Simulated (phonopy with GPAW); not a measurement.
# WS₂: zone-centre modes as displacements

A single layer of WS₂ with a hexagonal cell, 3.1 Å from its lowest to its highest nuclei. Drawn are two of the zone-centre modes. The arrows give direction and relative size of each atom's displacement. Modes computed with LDA in GPAW and phonopy by finite displacements in a 1 × 1 × 1 supercell (9 × 9 × 1 k-points for the unit cell).

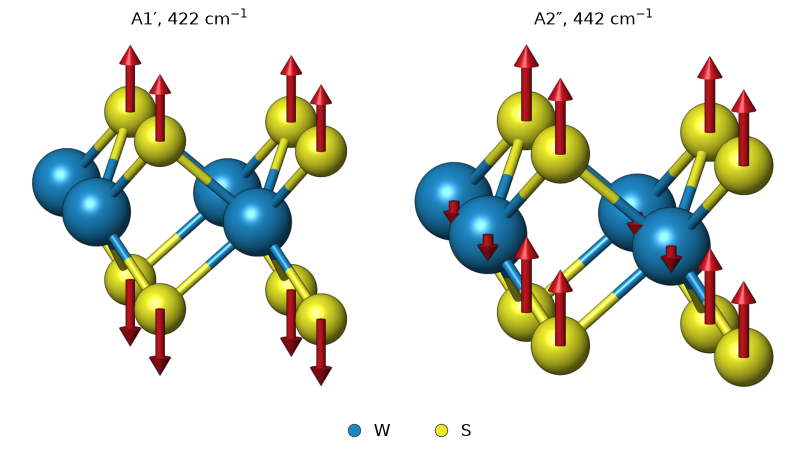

- The A1′ mode at 422 cm⁻¹: the W atom stays at rest and the S atoms move.
- The A2″ mode at 442 cm⁻¹: S has 74 % of the kinetic energy.

Measured cost: 3.8 min on 2 MPI ranks of Intel Xeon 6975P-C (Granite Rapids), shared host (GPAW, forces on displaced supercells, LDA, WS2, 3 atoms, k-mesh 9×9×1, supercell 1×1×1).
